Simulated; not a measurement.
# C$_{4}$H$_{9}$F$_{2}$Ga (SMILES CC(C)[CH2][Ga]([F])[F]): what the fields show

Input

```
crystal:
  periodic: [false, false, false]
  atoms:
    - {symbol: C, position_ang: [-0.356928, -1.351356, -0.823984]}
    - {symbol: C, position_ang: [0.328867, -0.697607, 0.366088]}
    - {symbol: C, position_ang: [1.625406, -0.020692, -0.051904]}
    - {symbol: C, position_ang: [-0.603298, 0.274939, 1.082153]}
    - {symbol: Ga, position_ang: [-1.195956, 1.775197, -0.017237]}
    - {symbol: F, position_ang: [-2.290944, 3.020984, 0.540099]}
    - {symbol: F, position_ang: [-0.733666, 2.091855, -1.678215]}
    - {symbol: H, position_ang: [0.286785, -2.104343, -1.284387]}
    - {symbol: H, position_ang: [-1.287943, -1.842891, -0.529314]}
    - {symbol: H, position_ang: [-0.590069, -0.608065, -1.594826]}
    - {symbol: H, position_ang: [0.577957, -1.487346, 1.087473]}
    - {symbol: H, position_ang: [2.126574, 0.445171, 0.800734]}
    - {symbol: H, position_ang: [1.435210, 0.753883, -0.803305]}
    - {symbol: H, position_ang: [2.318920, -0.739124, -0.494896]}
    - {symbol: H, position_ang: [-1.512389, -0.222531, 1.434977]}
    - {symbol: H, position_ang: [-0.128516, 0.711926, 1.966544]}
basis:
  gaussian: {orbitals: def2-TZVPP}
hamiltonian: {xc: pbe0, dispersion: d4}
output: {orbitals: {seedname: orbitals}}
```

Run with:

```sh
dft run in.yaml --threads 8 --pin off --events-out ev --progress --plain --max-ram 20889MiB
```

Geometry: PBE0-D4/def2-TZVP.

Theory: RKS PBE0-D4/def2-TZVPP.

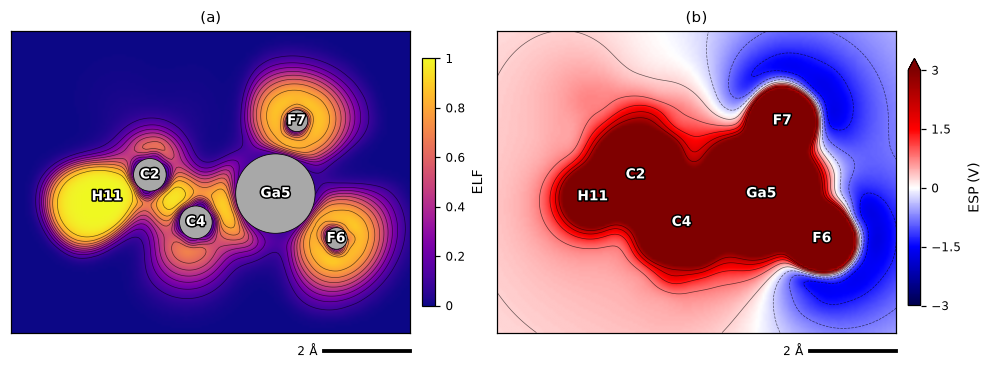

Figure 1. (a) electron localisation function; (b) electrostatic potential on the plane of atoms C4, Ga5 and F6. Grey discs cover the atomic cores in the ELF map.

**Interpret the plot.**

The plane passes through C, Ga, F and H nuclei. C–C (1.53 Å): the ELF peaks at about 0.95 between the atoms: localised, covalent bonding. Ga–F (1.75 Å): the ELF peaks at about 0.80 in the valence shell of F, 0.5 Å from its nucleus, and is about 0.20 at the midpoint. C–Ga (1.95 Å): the ELF peaks at about 0.90 in the valence shell of C, 0.7 Å from its nucleus, and is about 0.55 at the midpoint. C–H (1.10 Å): the ELF climbs to about 1 towards the hydrogen, as it does in any bond to H; an ordinary covalent bond to hydrogen. The ELF also peaks beside F6 and F7, away from the bonds: lone-pair regions. In this plane, outside the dense part of the molecule, the potential is most negative (−1.7 V) near F6.

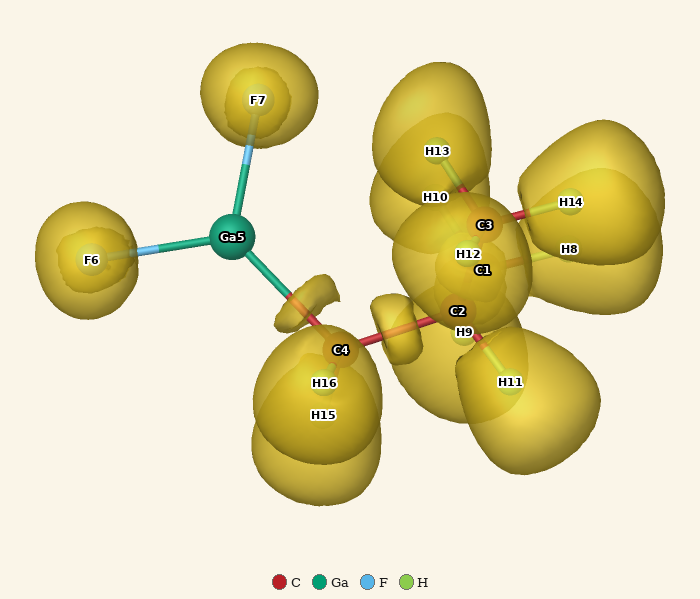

Figure 2. Isosurface of the electron localisation function at 0.8 (yellow), seen from one side. Only the valence region is drawn (cores and ρ < 0.01 e/Å³ removed).

**Where are the electrons localised?**

The ELF exceeds this value in three regions between bonded C–C atoms (shared pairs), nine regions around hydrogen nuclei, one lobe of the valence shell of C pointing towards Ga (polar bonds) and two regions wrapped around F (the valence shell of each).


C–C (1.52 Å): the ELF peaks at about 0.95 between the atoms, as expected for a covalent bond.

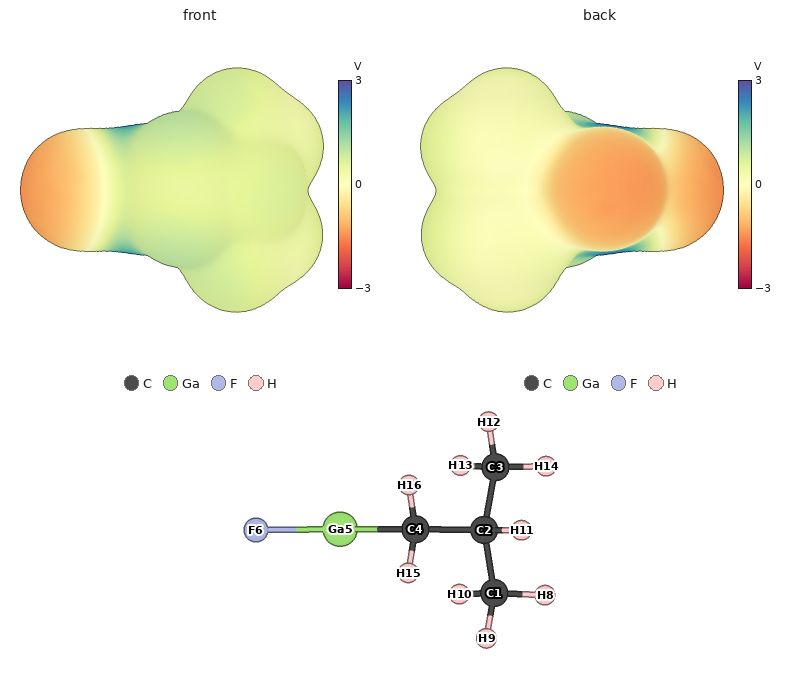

Figure 3. The electrostatic potential painted on the density surface at 0.001 e/bohr³, seen from the front and from behind; the colour scale runs from red (negative) to blue (positive). The bare structure is drawn below in the same view.

**Describe the electrostatic potential map.**

The most negative region (about −1.4 V) lies over F6 and F7, the most positive (about +2.5 V) over Ga5.

Cost: a run of the PBE0-D4/def2-TZVPP single point behind this (16 atoms in its input) took 17 s (wall time) on 8 threads of AMD EPYC. The host was shared with other jobs. The program was a development build.
